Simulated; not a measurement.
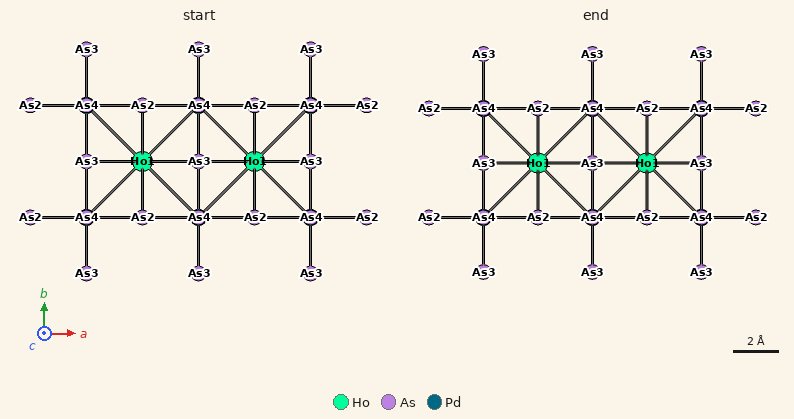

The structure of solid HoAs3Pd (a generated structure, set up in Pm-3m) (coarse preliminary run) before (left) and after (right) a relaxation, at one scale.

A ball-and-stick model of the cell of the calculation, repeated 2 × 1 × 1 with one cell outlined, seen along the c axis.

The calculation used an electronic-structure code, DFT PBE, scalar-relativistic, plane waves, PAW; 4f electrons in the core of a trivalent norm-conserving potential. Set-up: plane-wave cutoff 690 eV; k-point mesh 4 × 4 × 4; occupations gaussian; smearing width 0.1 eV; no spin polarisation; cell and atoms relaxed; force threshold 0.04 eV/Å; at most 70 steps.

Describe what moved and what it gained.

Answer. No atom moves by more than 0.005 Å relative to the cell. The volume changes by −8.0 %, with a = b = c 5.019 → 4.880 Å (−2.8 %). Some distances before and after: As–Ho 3.549 → 3.451 Å, As–Pd 2.509 → 2.440 Å. The space group stays Pm-3m (No. 221). Over 2 accepted moves (3 points after the start) the energy falls by 41.5 meV per atom. All forces vanish by symmetry, so only the cell relaxes. Pressure: −5.81 GPa at the start and −0.28 GPa at the end. At 1 point the geometry stayed and the basis and grid were re-selected for the new cell (energy shift of less than 0.05 meV per atom at most each time).

Cost: the PBE cell relaxation behind this (5 atoms in its input) needed 40 s (wall time) on one thread of Intel Xeon at 2.7 GHz, with a peak memory of 0.51 GiB. The command was `dft run input.yaml --threads 1 --pin off --max-ram 2560MiB --backend cpu --events-out ev --progress --plain --runs-dir out`. The host was shared, so the time is rough. The program was a development build.
